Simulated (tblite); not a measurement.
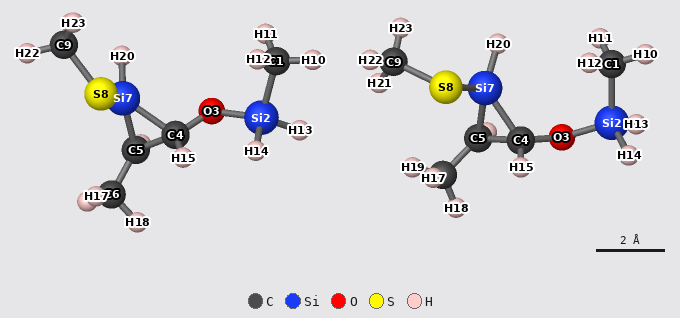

Two geometries of C$_{5}$H$_{14}$OSSi$_{2}$, drawn at one scale. One is the start of a relaxation, the other its converged end. The picture is a ball-and-stick view, seen at a tilt.

Level of theory: tblite 0.8.0, GFN2-xTB geometry optimisation, gas phase. 

> Which of the two is the end point?

The right one is the relaxed one. Over 224 geometry steps the energy falls by 1.082 eV. The atom that moves furthest after the best rigid fit is an H atom (2.03 Å). Largest moves by element: H 2.03 Å, Si 0.86 Å, O 0.84 Å, C 0.74 Å, S 0.36 Å. Among the contacts that change: C–Si 1.819 → 1.893 Å, C–H 1.141 → 1.085 Å, C–C 1.484 → 1.536 Å, O–Si 1.664 → 1.622 Å. Among the angles between lasting bonds that change: O–Si–H 116.4° → 98.6°, Si–O–C 118.3° → 130.5°, O–C–C 126.1° → 115.6°. Among other motions, torsion angles change about C–S by about 75°, O–Si by about 60°, C–O by about 55°. The run took 9.3 s on 1 thread of Intel(R) Xeon(R) Processor @ 2.50GHz, with other jobs on the host.
